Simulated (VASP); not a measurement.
# Sound and unsound inputs on LaSi3Ir

Which changes to a sound input spoil a run on LaSi3Ir, which are harmless, and which give a warning? All runs use PBEsol. The start is a cell from a database of measured crystal structures.

Calculated with VASP 6.6.1; PBEsol; plane waves and PAW (La, Si, Ir).

**1. Starting point**

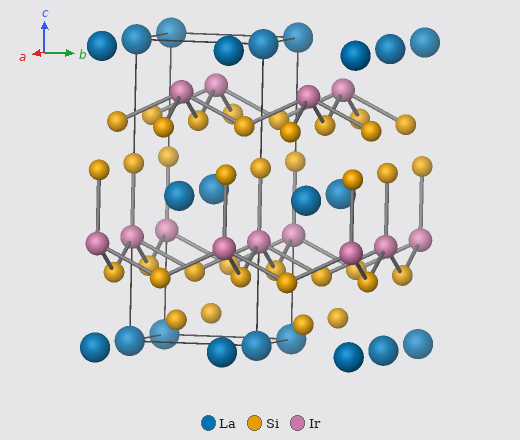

The starting structure, seen slightly off an axis (lanthanum blue, silicon orange, iridium pink). 2×2×1 cells are drawn. This picture shows the conventional cell, with its axes. Some periodic images of atoms are drawn too.

Structure file:

```
La Si Ir
1.0
     0.00000   -4.27800    0.00000
    -4.27800    0.00000    0.00000
     2.13900   -2.13900   -4.91500
La Si Ir
1 3 1
Direct
  0.00000 0.00000 0.00000
  0.76150 0.73850 0.47700
  0.26150 0.23850 0.47700
  0.41120 0.58880 0.17760
  0.65530 0.34470 0.68940
```

**2. Reference run**

A single point writes out density, ELF and potential. PBEsol restores the gradient expansion of exchange and is tuned for the cells of solids.

INCAR

```
SYSTEM = LaSi3Ir
PREC = Accurate
ENCUT = 400
EDIFF = 1E-06
NELM = 100
ISMEAR = -1
SIGMA = 0.05
LREAL = .FALSE.
ALGO = Normal
GGA = PS
NBANDS = 22
LASPH = .TRUE.
LORBIT = 11
LWAVE = .FALSE.
LCHARG = .TRUE.
ISIF = 2
LELF = .TRUE.
LVHAR = .TRUE.
```

POSCAR

```
LaSi3Ir
1.0
    0.0000000000     -4.2780000000      0.0000000000
   -4.2780000000      0.0000000000      0.0000000000
    2.1390000000     -2.1390000000     -4.9150000000
La Si Ir
1 3 1
Direct
    0.0000000000      0.0000000000      0.0000000000
    0.7615000000      0.7385000000      0.4770000000
    0.2615000000      0.2385000000      0.4770000000
    0.4112000000      0.5888000000      0.1776000000
    0.6553000000      0.3447000000      0.6894000000
```

KPOINTS

```
Automatic mesh
0
Gamma
6 6 6
0 0 0
```

Potentials, in the order of the species: La, Si and Ir (PBE family, release 64).

Command:

```
$ mpirun -np 4 vasp_std
```

Log:

```text
[banner, memory and clock lines left out]
running    4 mpi-ranks, on    1 nodes
 distrk:  each k-point on    4 cores,    1 groups
 distr:  one band on    1 cores,    4 groups

 POSCAR found type information on POSCAR LaSiIr
 POSCAR found :  3 types and       5 ions
|                                                                             |
|               ----> ADVICE to this user running VASP <----                  |
|                                                                             |
|     You enforced a specific xc type in the INCAR file but a different       |
|     [... a line on the potential file left out ...]
|     I HOPE YOU KNOW WHAT YOU ARE DOING!                                     |
|                                                                             |

 LDA part: xc-table for (Slater+PW92), standard interpolation
|                                                                             |
|           W    W    AA    RRRRR   N    N  II  N    N   GGGG   !!!           |
|           W    W   A  A   R    R  NN   N  II  NN   N  G    G  !!!           |
|           W    W  A    A  R    R  N N  N  II  N N  N  G       !!!           |
|           W WW W  AAAAAA  RRRRR   N  N N  II  N  N N  G  GGG   !            |
|           WW  WW  A    A  R   R   N   NN  II  N   NN  G    G                |
|           W    W  A    A  R    R  N    N  II  N    N   GGGG   !!!           |
|                                                                             |
|     The number of bands has been changed from the values supplied in        |
|     The orbitals not found in the WAVECAR file will be initialized with     |
|     random numbers, which is usually adequate. For correlated               |
|     calculations, however, you should redo the groundstate calculation.     |
|     I found NBANDS = 22. Now, NBANDS = 24.                                  |
|                                                                             |

 POSCAR, INCAR and KPOINTS ok, starting setup
 FFT: planning ... GRIDC
 FFT: planning ... GRID_SOFT
 FFT: planning ... GRID
 WAVECAR not read
 entering main loop
       N       E                     dE             d eps       ncg     rms          rms(c)
DAV:   1     0.200153223133E+03    0.20015E+03   -0.10072E+04  1472   0.135E+03
DAV:   2    -0.772750329749E+00   -0.20093E+03   -0.17461E+03  1632   0.264E+02
DAV:   3    -0.362480804488E+02   -0.35475E+02   -0.32917E+02  2248   0.107E+02
DAV:   4    -0.381091164934E+02   -0.18610E+01   -0.18394E+01  2592   0.273E+01
DAV:   5    -0.381677360199E+02   -0.58620E-01   -0.58505E-01  2080   0.449E+00    0.165E+01
DAV:   6    -0.375041948146E+02    0.66354E+00   -0.11485E+01  2424   0.251E+01    0.461E+00
DAV:   7    -0.370593303337E+02    0.44486E+00   -0.37888E+00  2384   0.165E+01    0.442E+00
DAV:   8    -0.370066826955E+02    0.52648E-01   -0.46243E-01  2296   0.449E+00    0.951E-01
DAV:   9    -0.369920338756E+02    0.14649E-01   -0.13130E-01  2456   0.294E+00    0.460E-01
DAV:  10    -0.369907965041E+02    0.12374E-02   -0.14592E-02  2272   0.960E-01    0.115E-01
DAV:  11    -0.369909881792E+02   -0.19168E-03   -0.15610E-03  2520   0.245E-01    0.769E-02
DAV:  12    -0.369911040337E+02   -0.11585E-03   -0.40037E-04  2312   0.107E-01    0.329E-02
DAV:  13    -0.369911164151E+02   -0.12381E-04   -0.83694E-05  2672   0.554E-02    0.173E-02
DAV:  14    -0.369911284232E+02   -0.12008E-04   -0.52124E-05  2088   0.359E-02    0.735E-03
DAV:  15    -0.369911291238E+02   -0.70060E-06   -0.73411E-06  2352   0.196E-02
   1 F= -.36991129E+02 E0= -.36982909E+02  d E =-.164397E-01
```

It took 12 s on 4 MPI ranks of AMD EPYC 9R45, shared host; peak memory 0.51 GiB.

The logs omit lines about the potential files and the build; timing stands in the text.

From OUTCAR (step 2):

```text
ion  position               nearest neighbor table
   1  0.000  0.000  0.000-   4 3.15   4 3.15   4 3.15   4 3.15   3 3.17   2 3.17   3 3.17   2 3.17
                             3 3.34   2 3.34   2 3.34   3 3.34   5 3.39   5 3.39   5 3.39   5 3.39
   2  0.761  0.739  0.477-   5 2.38   5 2.38   4 2.60   4 2.60   3 3.03   3 3.03   3 3.03   3 3.03
                             1 3.17   1 3.17   1 3.34   1 3.34
   3  0.261  0.239  0.477-   5 2.38   5 2.38   4 2.60   4 2.60   2 3.03   2 3.03   2 3.03   2 3.03
                             1 3.17   1 3.17   1 3.34   1 3.34
   4  0.411  0.589  0.178-   5 2.40   3 2.60   2 2.60   3 2.60   2 2.60   1 3.15   1 3.15   1 3.15
                             1 3.15
   5  0.655  0.345  0.689-   3 2.38   2 2.38   3 2.38   2 2.38   4 2.40   1 3.39   1 3.39   1 3.39
                             1 3.39   1 3.39

  LATTYP: Found a body centered tetragonal cell.
 ALAT       =     4.2780000000
 C/A-ratio  =     2.2978027115

 Subroutine GETGRP returns: Found  8 space group operations
 (whereof  8 operations were pure point group operations)

The static configuration has the point symmetry C_4v.

 Found     30 irreducible k-points:

   k-points           NKPTS =     30   k-points in BZ     NKDIM =     30   number of bands    NBANDS=     24

   dimension x,y,z NGX =    28 NGY =   28 NGZ =   40
   dimension x,y,z NGXF=    56 NGYF=   56 NGZF=   80

   ENCUT  =  400.0 eV  29.40 Ry    5.42 a.u.   6.98  6.98  9.41*2*pi/ulx,y,z

   NELECT =      32.0000    total number of electrons

 k-points in reciprocal lattice and weights: Automatic mesh
   0.00000000  0.00000000  0.00000000       0.005
   0.16666667  0.00000000  0.00000000       0.037
   0.33333333  0.00000000 -0.00000000       0.037
   0.50000000  0.00000000 -0.00000000       0.019
   0.16666667  0.16666667  0.00000000       0.019
   0.33333333  0.16666667  0.00000000       0.074
   0.50000000  0.16666667 -0.00000000       0.074
  -0.33333333  0.16666667  0.00000000       0.074
  -0.16666667  0.16666667  0.00000000       0.037
[...]
-0.16666667  0.16666667  0.33333333       0.019
   0.00000000  0.00000000  0.50000000       0.005

 average (electrostatic) potential at core
       1 -94.1060       2 -79.9364       3 -79.9364       4 -79.6502       5 -48.7805

 E-fermi :   9.5020

 k-point     1 :       0.0000    0.0000    0.0000
  band No.  band energies     occupation
    ...
     11       6.1288      2.00000
     12       6.2699      2.00000
     13       6.7201      2.00000
     14       7.7801      2.00000
     15       7.7801      2.00000
     16       9.5630      0.45621
     17       9.5630      0.45621
     18      10.6207      0.00000
     19      11.3226      0.00000
     20      11.6889      0.00000
    ...

 k-point     2 :       0.1667    0.0000    0.0000
  band No.  band energies     occupation
    ...
     13       6.7756      2.00000
     14       7.8484      2.00000
     15       7.9488      2.00000
     16       8.7484      2.00000
     17       9.0695      1.99965
     18      10.6862      0.00000
     19      11.4618      0.00000
     20      11.7544      0.00000
     21      11.8298      0.00000
     22      11.8852      0.00000
    ...

 k-point     3 :       0.3333    0.0000   -0.0000
  band No.  band energies     occupation
    ...
     13       6.9150      2.00000
     14       7.5209      2.00000
     15       7.9599      2.00000
     16       8.5377      2.00000
     17       9.1465      1.99837
     18      10.8933      0.00000
     19      11.6121      0.00000
     20      11.8195      0.00000
     21      11.9076      0.00000
     22      11.9735      0.00000
    ...

  Total       -0.7955231     -0.7955231     -1.0160628      0.0000000      0.0000000      0.0000000
  in kB      -14.1696231    -14.1696231    -18.0978111      0.0000000      0.0000000      0.0000000
  external PRESSURE =     -15.4790191 kB  Pullay stress =       0.0000000 kB

  energy-cutoff  :      400.00
  volume of cell :       89.95
      direct lattice vectors                 reciprocal lattice vectors
     0.000000000 -4.278000000  0.000000000     0.000000000 -0.233754091  0.101729400
    -4.278000000  0.000000000  0.000000000    -0.233754091  0.000000000 -0.101729400
     2.139000000 -2.139000000 -4.915000000     0.000000000  0.000000000 -0.203458800

 POSITION                                       TOTAL-FORCE (eV/Angst)
 -----------------------------------------------------------------------------------
      0.00000      0.00000      0.00000        -0.000000      0.000000     -0.103363
     -2.13900     -4.27800     -2.34445        -0.000000      0.000000      0.100145
     -0.00000     -2.13900     -2.34445        -0.000000      0.000000      0.100145
     -2.13900     -2.13900     -0.87290        -0.000000      0.000000      0.257029
     -0.00000     -4.27800     -3.38840         0.000000     -0.000000     -0.353955
 -----------------------------------------------------------------------------------
    total drift:                               -0.000002      0.000002     -0.000768

  FREE ENERGIE OF THE ION-ELECTRON SYSTEM (eV)
  ---------------------------------------------------
  free  energy   TOTEN  =       -36.9911291238 eV

  energy  without entropy=      -36.9746894508  energy(sigma->0) =      -36.98290929

 total charge
# of ion       s       p       d       f       tot
--------------------------------------------------
    1        2.027   5.629   0.763   0.173   8.592
    2        0.771   0.834   0.000   0.000   1.605
    3        0.771   0.834   0.000   0.000   1.605
    4        0.771   0.868   0.000   0.000   1.638
    5        0.721   0.772   7.244   0.000   8.737
--------------------------------------------------
tot          5.061   8.936   8.007   0.173  22.177

[... 3 further parts left out ...]
```

The k-mesh is coarse for a metal. The PAW data sets were made with PBE, which is usual practice but a small mismatch for other functionals.

This step gave:

* SCF cycles: 15
* electrons: 32
* bands: 24
* irreducible k-points: 30
* symmetry operations: 8
* free energy (TOTEN): -36.99 eV
* energy at zero smearing: -36.98 eV
* Fermi energy: 9.502 eV
* pressure: -1.548 GPa
* metallic: yes

Force by atom:

```
atom  x (eV/Å)  y (eV/Å)  z (eV/Å)   size
 La1     0.000     0.000    -0.103  0.103
 Si2     0.000     0.000     0.100  0.100
 Si3     0.000     0.000     0.100  0.100
 Si4     0.000     0.000     0.257  0.257
 Ir5     0.000     0.000    -0.354  0.354
```

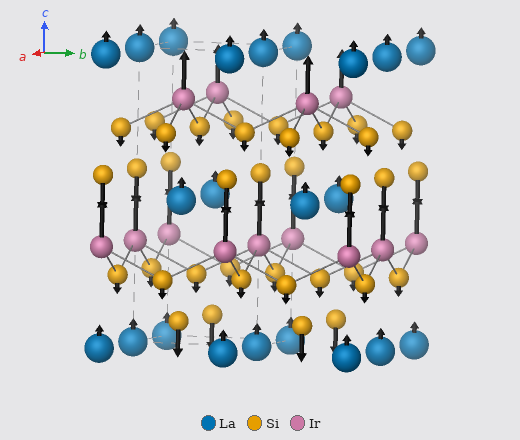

Force as arrows, the longest 0.354 eV/Å. 2×2×1 conventional cells are drawn. Some periodic images of atoms are drawn too.

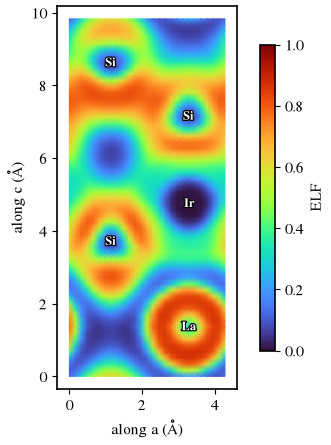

ELF in the ac plane of the conventional cell at fractional y = 0.000, with atoms of La and Si and Ir within 0.2 Å of it. It is the smooth field of the valence electrons, not physical close to the nuclei. The map starts off the cell's origin, so that atoms lie inside it.

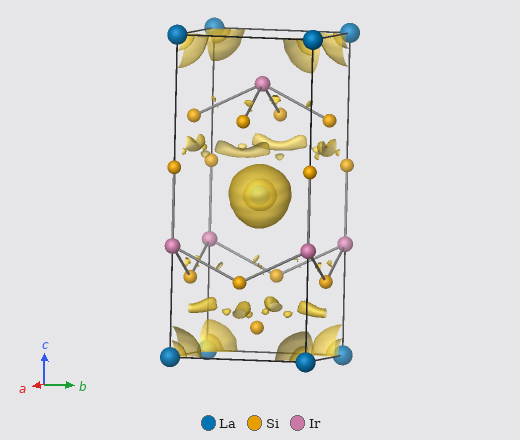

Surface of ELF = 0.79.

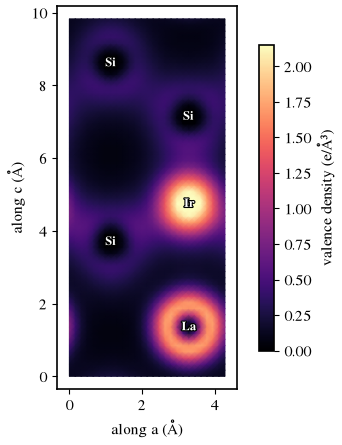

Valence density in the ac plane of the conventional cell at fractional y = 0.000, with atoms of La and Si and Ir within 0.2 Å of it. It is the smooth field of the valence electrons, not physical close to the nuclei. The map starts off the cell's origin, so that atoms lie inside it.

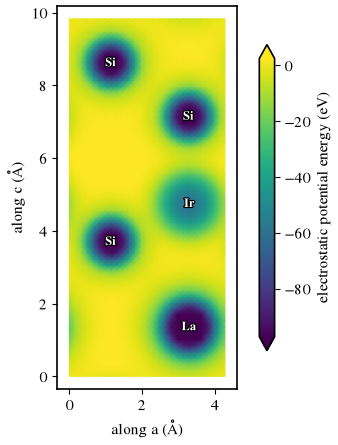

Electrostatic potential energy in the ac plane of the conventional cell at fractional y = 0.000, with atoms of La and Si and Ir within 0.2 Å of it. With pseudopotentials it is smooth inside the atoms' cores, unlike the true potential. The map starts off the cell's origin, so that atoms lie inside it.

The pressure is -1.55 GPa and the largest force 0.354 eV/Å, so the cell is not at a minimum at these settings.

(Part 1 of 4 ends here.)

[Lines on the potential files, build, host, timing and source positions are cut from VASP's logs without a mark.]

[Logs are printed without paths, hosts, clocks, repeated set-up lines and the standing remarks that a program may print on its own settings, such as how far it seeks lower states.]

[Hosts, paths, dates, database ids (printed as entryN), source tags and the programs' standing remarks are cut or masked in the printed files.]

[A measured line is paired with the nearest computed mode of its activity, which favours agreement.]

[In band tables of VASP the shares of atoms and orbitals are scaled to a sum of 1 inside the atoms' spheres.]
